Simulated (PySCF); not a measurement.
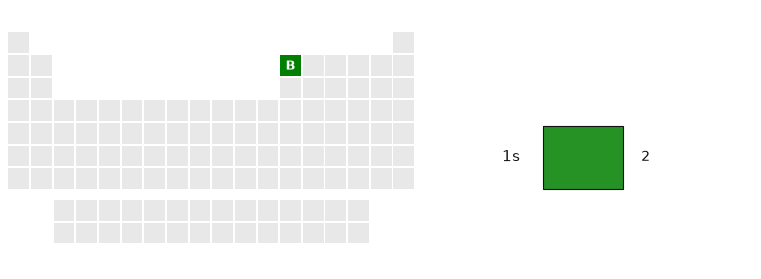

**Figure 1.** Left, the place of boron in the periodic table; right, the outer shells of the nominal configuration: a box for each of the 2l + 1 orbitals, shaded by the share of the shell that is filled, with the electron count at the right.

# Run report: B³⁺, atomic calculation

System: B³⁺, configuration 1s2, multiplicity 1.
Method: unrestricted HF, STO-3G, non-relativistic, point nucleus (PySCF).

Input:
```python
from pyscf import gto, scf, dft, mp, cc
import basis_set_exchange as bse
mol = gto.M(atom="B 0 0 0", charge=3, spin=0, symmetry="D2h",
            basis=gto.basis.parse(bse.get_basis("STO-3G", elements=["B"], fmt="nwchem", header=False)))
mf = scf.UHF(mol)
mf.irrep_nelec = {'Ag': (1, 1)}
mf.kernel()
```

The script is an equivalent of what the driver set up; the driver started from orbitals of its own, so the log can be shorter than this script's would be, and it computed the properties (radii, ⟨L²⟩, response) afterwards. It held the occupations shell by shell, which the script's counts by irreducible representation don't always enforce.

Hardware: 1 thread of Arm Neoverse N1, 69 GiB of memory available, shared host.

Launched within a batch (the task file carries these settings):
```bash
OMP_NUM_THREADS=1 python <driver script> TASK.json OUT
```

Log (extracts):
```
damping factor = 0
level_shift factor = 0
DIIS = <class 'pyscf.scf.diis.CDIIS'>
diis_start_cycle = 1
diis_space = 10
diis_damp = 0
SCF conv_tol = 1e-09
SCF conv_tol_grad = None
number electrons alpha = 1  beta = 1
cycle= 1 E= -21.7241729923169  delta_E= -5.98e-12  |g|= 4.77e-07  |ddm|= 1.31e-06
converged SCF energy = -21.7241729923169  <S^2> = -4.4408921e-16  2S+1 = 1
```

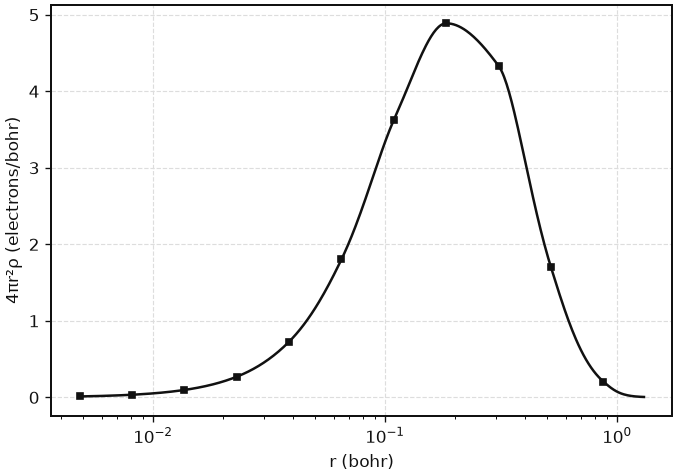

**Figure 2.** Spherically averaged radial density 4πr²ρ of the mean field; markers are the stored points, which are sparse, and the line is a monotone interpolation between them. The largest stored value is 4.89 electrons/bohr at r = 0.18 bohr. Root-mean-square radii of the shells: 1s 0.376 bohr.

What the run reported:

```tsv
quantity	value
outcome	converged
total energy	−21.724173 hartree
kinetic energy	21.408823 hartree
−E/T (1 by the virial theorem at the basis-set limit)	1.0147
SCF iterations	1
```

What is odd here:

One thing in this input was made odd on purpose: minimal basis. The program ran to the end. Its numbers are those of this setting; this run alone doesn't show how far the oddity moves them.

Cost: the PySCF run behind this needed 0.04 s on one thread of Arm Neoverse N1. The machine was shared with other jobs. Work shared with other runs, such as the integrals, isn't counted.
